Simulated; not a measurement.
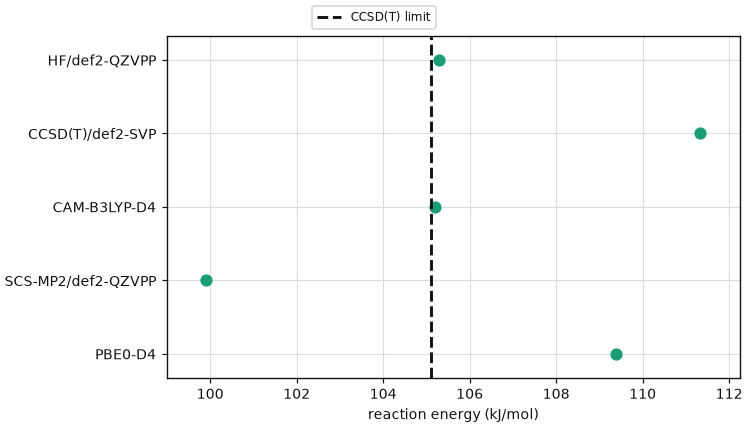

Electronic reaction energy of BH₂SeF (FB[SeH]) + CH₆BNSi ([SiH3]B1CN1) → CH₆BNSeSi ([SiH3]B1NC1[SeH]) + BH₂F (BF) (SMILES in brackets) at several levels (functionals in def2-TZVPP unless a basis is named), isolated molecules at PBE0-D4 triple-zeta geometries, minima by their frequencies, no zero-point or thermal terms. The line is frozen-core CCSD(T) at the basis limit (MP2 extrapolated from triple and quadruple zeta, plus CCSD(T) less MP2 in a smaller set). The distance of CCSD(T)/def2-SVP and SCS-MP2/def2-QZVPP to the limit includes basis error.

Question: What do zero-point energy and temperature add?

Answer: Zero-point change −8.1 kJ/mol; at 298.15 K and 1 bar the CCSD(T) limit plus thermal terms gives an enthalpy of reaction of 99.0 and a free energy of 100.0 kJ/mol (harmonic PBE0-D4 modes, ideal gas).

Question: Which level comes closest to the line (CCSD(T) limit), and which misses most?

Answer: Closest CAM-B3LYP-D4 (105.2 kJ/mol), against 105.1 kJ/mol; farthest CCSD(T)/def2-SVP (111.3 kJ/mol).

Note: no scalar relativity up to krypton; outer-core shells are correlated without core-valence functions, which makes the correlated values less sure.
